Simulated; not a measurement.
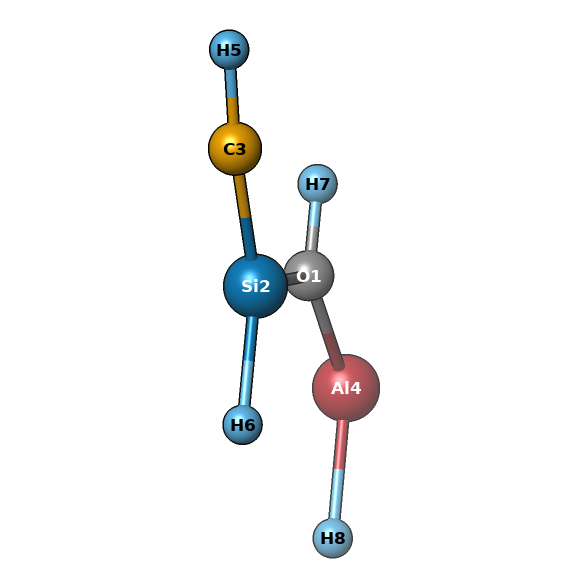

O1 lies behind Si2. The molecule seen a little off the Si2–O1 bond, Si2 in front. Distant atoms are faded towards the background colour. State: charge +1, singlet. The computed structure is the end point of a PBE0-D4/def2-TZVP optimisation. No frequency run is at hand to confirm it as a minimum.

### What is the torsion angle C3–Si2–O1–Al4? The sign is positive where the front bond must turn clockwise to cover the back bond.

−179°, antiperiplanar (anti).

The PBE0-D4/def2-TZVP run behind this (8 atoms in its input) took 53 s of wall time on 2 threads of Intel Xeon 6975P-C. The host was shared with other jobs. The program was a development build.
